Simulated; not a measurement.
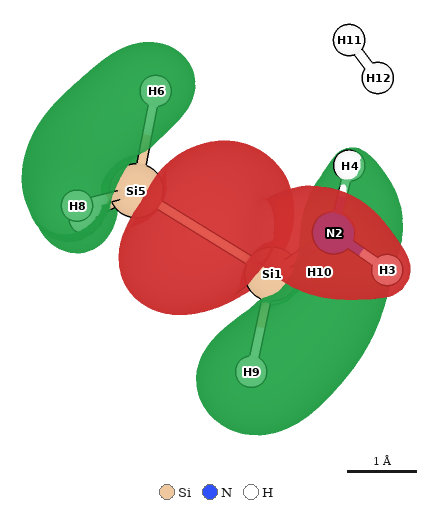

Figure 1: H7NSi2···H2. The HOMO−1 at ±0.08 Å⁻³ᐟ² (green and red are the two phases), seen at a tilt.

These are results of RKS PBE0-D4/6-31G* in the program, not measurements.

| atom | x (Å) | y (Å) | z (Å) |
| --- | --- | --- | --- |
| Si | -0.0630 | 0.3639 | 0.1842 |
| N | 0.0694 | 0.4247 | 1.9167 |
| H | -0.7627 | 0.6374 | 2.4524 |
| H | 0.6064 | -0.2961 | 2.3812 |
| Si | 2.0904 | 0.3486 | -0.7251 |
| H | 2.8962 | -0.7777 | -0.1658 |
| H | 2.0318 | 0.1773 | -2.2065 |
| H | 2.8108 | 1.6196 | -0.4279 |
| H | -0.7907 | 1.5942 | -0.2414 |
| H | -0.8278 | -0.7964 | -0.3854 |
| H | 1.3492 | -2.9029 | 1.2805 |
| H | 0.6150 | -2.8947 | 1.1590 |

What is the character of this orbital?

By Hirshfeld shares it lies mainly on Si1 (about 35 %), Si5 (about 30 %), N2 (about 15 %) and H9 (about 10 %). Its energy is −8.26 eV.

Cost: the PBE0-D4/6-31G* relaxation behind this (12 atoms in its input) took 95 s of wall time on one thread of Arm Neoverse V2, with a peak memory of 0.14 GiB. The host was shared with other jobs. The program was a development build.
